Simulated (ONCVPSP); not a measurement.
**An ONCV potential for gallium, from input to tests**

Aim: build the potential from the settings below, then test how well it stands in for the atom: other configurations, scattering, ghost states and the plane-wave cutoff that it needs.

The numbers are computed with ONCVPSP 4.0.1 (PBEsol, scalar-relativistic, spin-unpolarised reference atom).

## Step 1: Starting point

Typed settings, in words:

* element: gallium (Ga, Z = 31)
* type: optimised norm-conserving Vanderbilt (ONCV)
* frozen core: [Ar]
* valence charge: 13
* reference configuration: 3d10 4s2 4p1
* partial waves: 4s: rc 1.75 bohr, ncon 4, nbas 8, qcut 2.9 1/bohr, 3 projectors, debl 1.2 Ha; 4p: rc 2.45 bohr, ncon 4, nbas 8, qcut 3.4 1/bohr, 1 projector; 3d: rc 1.20 bohr, ncon 4, nbas 9, qcut 10.2 1/bohr, 2 projectors, debl 3 Ha; f scattering state at 0.37 Ha: rc 2.20 bohr, ncon 5, nbas 9, qcut 4.8 1/bohr, 2 projectors, debl 2.8 Ha
* local potential: polynomial inside 0.90 bohr (lpopt 5, dvloc0 0 Ha)
* core correction: Teter function, fcfact 3.25, rcfact 1.1

## Step 2: The generation run

File Ga.dat:

```
# ATOM AND REFERENCE CONFIGURATION
# atsym  z   nc   nv     iexc    psfile
  Ga 31.00    5    3  -116133      upf
#
#   n    l    f
    1    0    2.00
    2    0    2.00
    2    1    6.00
    3    0    2.00
    3    1    6.00
    3    2   10.00
    4    0    2.00
    4    1    1.00
#
# PSEUDOPOTENTIAL AND OPTIMIZATION
# lmax
    3
#
#   l,   rc,      ep,       ncon, nbas, qcut
    0    1.75    0.00    4    8    2.90
    1    2.45    0.00    4    8    3.40
    2    1.20    0.00    4    9   10.20
    3    2.20    0.37    5    9    4.80
#
# LOCAL POTENTIAL
# lloc, lpopt,  rc(5),   dvloc0
    4    5    0.90    0.00
#
# VANDERBILT-KLEINMAN-BYLANDER PROJECTORs
# l, nproj, debl
    0    3    1.20
    1    1    3.90
    2    2    3.00
    3    2    2.80
#
# MODEL CORE CHARGE
# icmod, fcfact, rcfact
    3    3.25    1.10
#
# LOG DERIVATIVE ANALYSIS
# epsh1, epsh2, depsh
   -2.00    5.00    0.02
#
# OUTPUT GRID
# rlmax, drl
    6.00    0.01
#
# TEST CONFIGURATIONS
# ncnf
    4
# nvcnf
#   n    l    f
    3
    3    2   10.00
    4    0    2.00
    4    1    0.00
#
    3
    3    2   10.00
    4    0    1.00
    4    1    0.00
#
    3
    3    2   10.00
    4    0    0.00
    4    1    0.00
#
    3
    3    2    9.00
    4    0    2.00
    4    1    1.00
#
```

Command:

```console
$ oncvpsp.x < Ga.dat > Ga.out
```

Output in Ga.out (without the consistency checks and plot data):

```text
ONCVPSP  (Optimized Norm-Conservinng Vanderbilt PSeudopotential)
scalar-relativistic version 4.0.1

#   n    l    f        energy (Ha)
    1    0    2.00    -3.7561965E+02
    2    0    2.00    -4.6348649E+01
    2    1    6.00    -4.0359209E+01
    3    0    2.00    -5.4307204E+00
    3    1    6.00    -3.6264969E+00
    3    2   10.00    -7.0419174E-01
    4    0    2.00    -3.2937413E-01
    4    1    1.00    -9.4479440E-02

Reference configufation results
  iterations    32
  all-electron total energy (Ha)   -1.94245904D+03

Begin loop to  construct optimized pseudo wave functions
and semi-local pseudopoentials for all angular momenta

   Wellstate for l =  0  n =  5
     eigenvalue =   0.8706
     asymptotic potential =   1.3706
     half-point radius =  3.5263

   Wellstate for l =  0  n =  6
     eigenvalue =   2.0706
     asymptotic potential =   2.5706
     half-point radius =  3.8937

Calculating optimized projector #   1

 for l=   0

    Fraction of norm inside rc  0.280369
    Optimizing pswf for qcut=   2.91 a_B^-1,  ecut=   4.22 Ha
    Residual kinetic energy error=  1.09D-02 Ha

    Energy error per electron        Cutoff
         Ha          eV             Ha
         0.01000     0.27211        4.34
         0.00100     0.02721       25.93
         0.00010     0.00272       52.81
         0.00001     0.00027       61.23

Calculating optimized projector #   2

 for l=   0

    Fraction of norm inside rc  0.190937
    Optimizing pswf for qcut=   2.91 a_B^-1,  ecut=   4.22 Ha
    Residual kinetic energy error=  3.49D-02 Ha

    Energy error per electron        Cutoff
         Ha          eV             Ha
         0.01000     0.27211        5.64
         0.00100     0.02721       26.45
         0.00010     0.00272       72.06
         0.00001     0.00027       83.56

Calculating optimized projector #   3

 for l=   0

    Fraction of norm inside rc  0.109040
    Optimizing pswf for qcut=   2.91 a_B^-1,  ecut=   4.22 Ha
    Residual kinetic energy error=  1.04D-01 Ha

    Energy error per electron        Cutoff
         Ha          eV             Ha
         0.01000     0.27211        7.62
         0.00100     0.02721       27.45
         0.00010     0.00272       53.57
         0.00001     0.00027       80.14

Calculating optimized projector #   1

 for l=   1

    Fraction of norm inside rc  0.301155
    Optimizing pswf for qcut=   3.41 a_B^-1,  ecut=   5.81 Ha
    Residual kinetic energy error=  8.63D-05 Ha

    Energy error per electron        Cutoff
         Ha          eV             Ha
         0.01000     0.27211        1.33
         0.00100     0.02721        2.31
         0.00010     0.00272        5.58
         0.00001     0.00027       28.36

   Wellstate for l =  2  n =  5
     eigenvalue =   2.2958
     asymptotic potential =   2.7958
     half-point radius =  3.1492

Calculating optimized projector #   1

 for l=   2

    Fraction of norm inside rc  0.840467
    Optimizing pswf for qcut=  10.21 a_B^-1,  ecut=  52.12 Ha
    Residual kinetic energy error=  2.41D-03 Ha

    Energy error per electron        Cutoff
         Ha          eV             Ha
         0.01000     0.27211       46.60
         0.00100     0.02721       90.08
         0.00010     0.00272      211.57
         0.00001     0.00027      279.35

Calculating optimized projector #   2

 for l=   2

    Fraction of norm inside rc  0.064822
    Optimizing pswf for qcut=  10.21 a_B^-1,  ecut=  52.12 Ha
    Residual kinetic energy error=  2.68D-03 Ha

    Energy error per electron        Cutoff
         Ha          eV             Ha
         0.01000     0.27211       46.11
         0.00100     0.02721       67.07
         0.00010     0.00272      225.12
         0.00001     0.00027      270.00

   Wellstate for l =  3  n =  4
     eigenvalue =   0.3700
     asymptotic potential =   0.8700
     half-point radius =  7.8270

   Wellstate for l =  3  n =  6
     eigenvalue =   3.1700
     asymptotic potential =   3.6700
     half-point radius =  4.1731

Calculating optimized projector #   1

 for l=   3

    Fraction of norm inside rc  0.008396
    Optimizing pswf for qcut=   4.80 a_B^-1,  ecut=  11.53 Ha
    Residual kinetic energy error=  5.41D-06 Ha

    Energy error per electron        Cutoff
         Ha          eV             Ha
         0.01000     0.27211        1.10
         0.00100     0.02721        2.65
         0.00010     0.00272        6.30
         0.00001     0.00027       10.42

Calculating optimized projector #   2

 for l=   3

    Fraction of norm inside rc  0.213208
    Optimizing pswf for qcut=   4.80 a_B^-1,  ecut=  11.53 Ha
    Residual kinetic energy error=  1.80D-02 Ha

    Energy error per electron        Cutoff
         Ha          eV             Ha
         0.01000     0.27211       12.82
         0.00100     0.02721       27.35
         0.00010     0.00272       73.85
         0.00001     0.00027       84.88

Construct Vanderbilt / Kleinmman-Bylander projectors

B matrix Hermiticity error, ll=   0
   1   2    6.7550E-05
   1   3   -1.2542E-04
   2   3    6.4980E-05

  Orthonormal projector coefficients -1.1131E+02  1.0952E+01  1.3677E+00

B matrix Hermiticity error, ll=   2
   1   2   -3.6613E-04

  Orthonormal projector coefficients -1.0755E+01 -4.8291E+00

B matrix Hermiticity error, ll=   3
   1   2   -1.1996E-05

  Orthonormal projector coefficients -1.2176E+01 -3.2938E+00

Model core correction analysis
  based on d2Exc/dn_idn_j

d2excae - all-electron derivatives

   -3.043060D-02   -6.147932D-03   -2.484510D-03
   -6.147153D-03   -3.283828D-02   -2.472083D-02
   -2.484224D-03   -2.471605D-02   -2.958694D-02

d2excps - pseudofunction derivatives with no core correction

   -4.702923D-02   -6.874811D-03   -2.661157D-03
   -6.873965D-03   -3.326886D-02   -2.475849D-02
   -2.660898D-03   -2.475401D-02   -2.951762D-02

rms 2nd derivative error    5.546037E-03

rmatch, rhocmatch    0.5814   42.2973

Teter function model core charge with specified parameters

d2excps - pseudofunction derivatives with core correction

   -4.304906D-02   -6.802619D-03   -2.650859D-03
   -6.801771D-03   -3.326761D-02   -2.475842D-02
   -2.650600D-03   -2.475394D-02   -2.951764D-02

rms 2nd derivative error    4.220717E-03

Pseudoatom total energy  -73.033012

Diagnostic tests using Vanderbilt-Kleinman-Bylander pseudopotentials
  1 or more projectors used as specified by nproj input data

   l    rcore       rmatch      e in        delta e   norm test  slope test

   0   1.7582998   1.8116856  -0.3293741  -0.0000013   1.0000290   1.0000026
   0   1.7582998   1.8116856   0.8706259   0.0000024   1.0001348   1.0001348
   0   1.7582998   1.8116856   2.0706259   0.0000015   1.0002091   1.0002091

   1   2.4579885   2.5326184  -0.0944794  -0.0000001   1.0000007   0.9993263

   2   1.2062023   1.2428252  -0.7041917  -0.0000109   1.0001724   1.0001892
   2   1.2062023   1.2428252   2.2958083   0.0000713   1.0002944   1.0002944

   3   2.2070704   2.2740819   0.3700000   0.0000079   1.0000513   1.0000513
   3   2.2070704   2.2740819   3.1700000   0.0000153   0.9993753   0.9993753

 Testing for bound ghosts
   n   l    E NL Schr. Eq   E Basis Diag.   E Cutoff

       0                      -65.635759    112.13  WARNING - GHOST(-)
   1   0       -0.329375       -0.319208    112.13

   2   1       -0.094479       -0.086639     36.53

   3   2       -0.704203       -0.702763    304.95

 Testing for highly-localized positive-energy ghosts
       l    <radius>/rc     E Basis Diag.   E Cutoff

       0        0.256168        1.228681    112.13  WARNING - GHOST(+)

       1        0.549494        0.363691     36.53  WARNING - GHOST(+)

       3        0.528037        1.893844    100.38  WARNING - GHOST(+)

Test configuration 0

   n   l     f        eae           eps        diff
   1   0  2.0000 -375.61965393
   2   0  2.0000  -46.34864928
   2   1  6.0000  -40.35920948
   3   0  2.0000   -5.43072042
   3   1  6.0000   -3.62649692
   3   2 10.0000   -0.70419174   -0.70420266   -1.09D-05
   4   0  2.0000   -0.32937413   -0.32937540   -1.27D-06
   4   1  1.0000   -0.09447944   -0.09447949   -5.44D-08

    Total energies and differences
      AE_ref= -1.94245904D+03  AE_tst= -1.94245904D+03  dif=  0.00D+00
      PS_ref= -7.30330123D+01  PS_tst= -7.30330123D+01  dif=  1.14D-13
      PSP excitation error= -1.14D-13

Test configuration 1

   n   l     f        eae           eps        diff
   1   0  2.0000 -375.92733777
   2   0  2.0000  -46.65355864
   2   1  6.0000  -40.66447422
   3   0  2.0000   -5.73608184
   3   1  6.0000   -3.93199529
   3   2 10.0000   -1.00907077   -1.00836127    7.09D-04
   4   0  2.0000   -0.60131681   -0.60155863   -2.42D-04

    Total energies and differences
      AE_ref= -1.94245904D+03  AE_tst= -1.94225032D+03  dif=  2.09D-01
      PS_ref= -7.30330123D+01  PS_tst= -7.28241942D+01  dif=  2.09D-01
      PSP excitation error= -9.06D-05

Test configuration 2

   n   l     f        eae           eps        diff
   1   0  2.0000 -376.37605627
   2   0  2.0000  -47.09223196
   2   1  6.0000  -41.10399110
   3   0  2.0000   -6.17882276
   3   1  6.0000   -4.37474556
   3   2 10.0000   -1.44746884   -1.44552500    1.94D-03
   4   0  1.0000   -0.95668758   -0.95656320    1.24D-04

    Total energies and differences
      AE_ref= -1.94245904D+03  AE_tst= -1.94147356D+03  dif=  9.85D-01
      PS_ref= -7.30330123D+01  PS_tst= -7.20471930D+01  dif=  9.86D-01
      PSP excitation error= -3.38D-04

Test configuration 3

psatom: WARNING lschvkbb convergence error n,l,iter=   2   1   4
ea(ii),et,emin,emax -1.028562E-01 -1.131419E-01 -1.131419E-01 -1.131419E-01
run_config: WARNING for fully non-local PS atom, stg. 1
 WARNING no output for configuration 4

Test configuration 4

   n   l     f        eae           eps        diff
   1   0  2.0000 -376.33193440
   2   0  2.0000  -47.09367464
   2   1  6.0000  -41.10126073
   3   0  2.0000   -6.11857165
   3   1  6.0000   -4.30653983
   3   2  9.0000   -1.35728092   -1.28929206    6.80D-02
   4   0  2.0000   -0.71135253   -0.68916547    2.22D-02
   4   1  1.0000   -0.40894435   -0.40545834    3.49D-03

    Total energies and differences
      AE_ref= -1.94245904D+03  AE_tst= -1.94144070D+03  dif=  1.02D+00
      PS_ref= -7.30330123D+01  PS_tst= -7.20309270D+01  dif=  1.00D+00
      PSP excitation error=  1.63D-02
```

Run time: 5.4 s. Hardware: 1 thread of Intel Xeon Platinum 8375C at 2.90GHz, shared host.

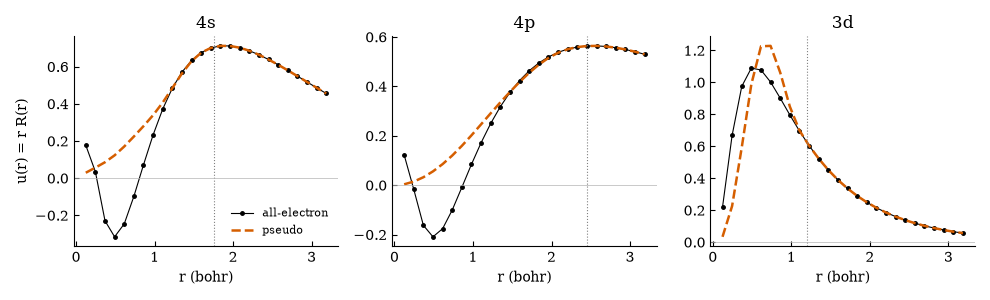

Bound waves of the atom and their pseudo partners (4s, 4p, 3d), with the matching radii dotted. The curves join 26 sampled radii, too few to resolve the innermost nodes.

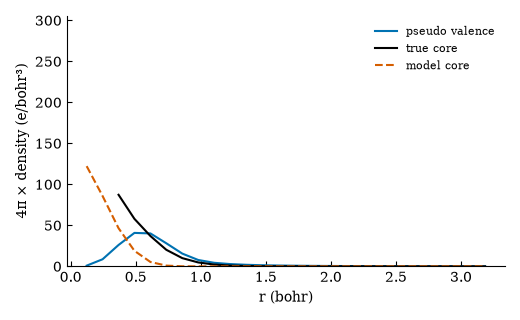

Valence density, true core and model core. The true core is left out near the nucleus, where the program caps it.

## Step 3: The configuration tests of the same run

1 test gave no usable result (3d10 4s0 4p0).

The tests as a table, with energies relative to 3d10 4s2 4p1.

```csv
valence configuration,charge,ΔE all-electron (eV),error AE − PS (meV)
3d10 4s2 4p0,+1,5.680,-2.5
3d10 4s1 4p0,+2,26.816,-9.2
3d9 4s2 4p1,+1,27.712,+444
```

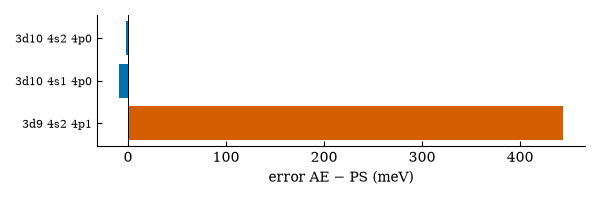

Error of the potential in each test configuration.

## Step 4: Logarithmic derivatives

Taken from the files of the generation run. The phase is arctan(r·R′/R) of the radial function R, unwrapped, with energies in Ha. A pole is an energy at which the radial function vanishes at the test radius. The pseudo phase is shifted by a multiple of π to meet the all-electron one at the reference energy. Levels narrower than the energy grid can be missing from the poles. The last column is the largest difference on the grid between −0.5 and +0.5 Ha.

```tsv
channel	radius (bohr)	reference (Ha)	poles AE	poles PS	energies with phases within 0.05 rad (Ha)	largest difference near zero (rad)
s	1.78	-0.33	2.31	1.22, 2.31	below 1.2	0.000
p	2.49	-0.09	0.92	0.32, 1.05	below 0.2	2.513
d	1.22	-0.70	0.10	0.10	the whole range	0.000
f	2.23	0.37	3.16	1.86, 3.16	below 1.7	0.000
```

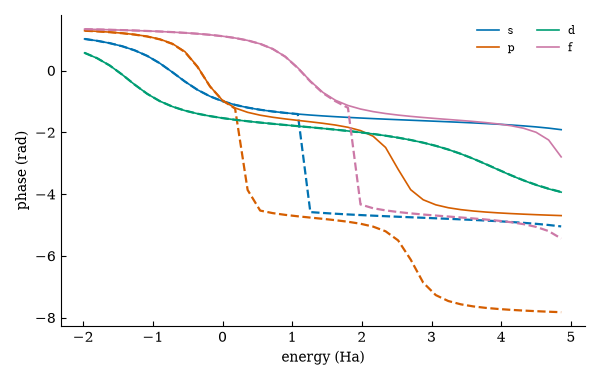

All-electron (solid) and pseudo (dashed) phases against energy.

## Step 5: Convergence and ghost test

Read off the output, the cutoffs (Ha) at which the residual kinetic energy of the hardest occupied pseudo-wave falls to 1 and 0.1 mHa per electron: 90 Ha and 212 Ha.

The program's own ghost test: GHOST(-) flagged for s at -1786.0 eV; GHOST(+) flagged for s at 33.4 eV, p at 9.9 eV, f at 51.5 eV.

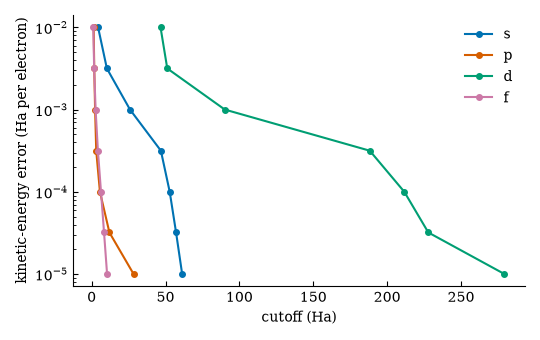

Convergence profile of the first projector's wave in each channel.

## Step 6: Summary of results

| quantity | value |
| --- | --- |
| cutoffs for 1 and 0.1 mHa per electron, occupied waves | 90 Ha and 212 Ha |
| bound ghosts | s at -1786.04 eV |
| GHOST(+) flags | s at 33 eV, p at 10 eV, f at 52 eV |
| largest test error (AE − PS) | +444 meV, for 3d9 4s2 4p1 (1 test unsolved) |
| largest phase difference near zero energy, channels read | 2.513 rad |
| rms error of d²Exc/dn², without and with the model core | 5.55 and 4.22 mHa |

What this shows: A bound ghost (s) makes it unfit for use: electrons would fall into a state below the valence levels of that channel. The worst test, 3d9 4s2 4p1, is off by 444 meV on 27.7 eV; by total energies transferability rates as poor. Of the tests 1 gave no usable result, which is a warning in itself. The potential is very hard: the looser tolerance needs 90 Ha. The 3d wave sets it; 4s needs 26 Ha. Near zero energy the largest phase difference is 2.51 rad, in the p channel. The program also flags highly localised states, GHOST(+) (s, p, f). These are tests on the free atom; a crystal test is still owed.
